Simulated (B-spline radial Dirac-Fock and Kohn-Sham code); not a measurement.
The fermium atom, M1 (3s) edge at 7179.7 eV (a computed orbital energy). The calculation used first Born approximation, a Dirac–Hartree–Slater potential with a Latter tail, continuum alone (no white lines) (a B-spline radial code).

What should this plot look like? The generalised oscillator strength of one subshell against momentum transfer, at the energies in the key.

At 300 eV above the edge the optical limit (small q) is 0.0715 keV⁻¹; the strength rises to 0.148 keV⁻¹ at q ≈ 17 bohr⁻¹ and has dropped to half near q ≈ 28 bohr⁻¹. At 6 eV above the edge the optical limit is 0.0767 keV⁻¹.

Here it is:

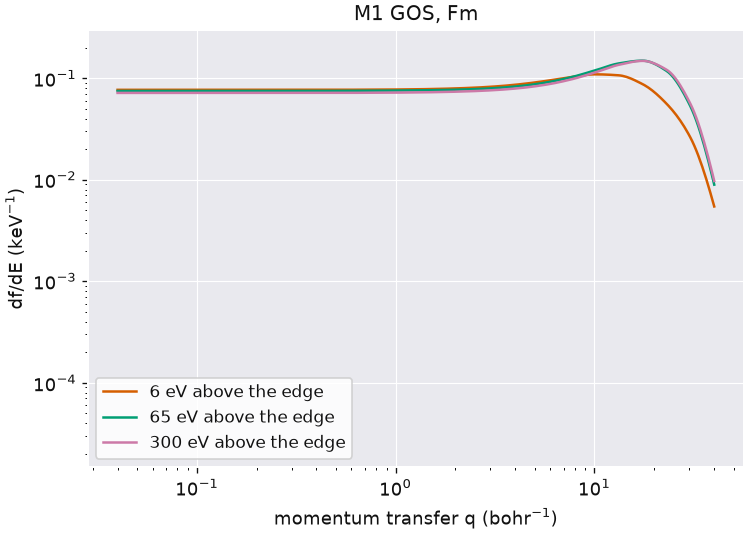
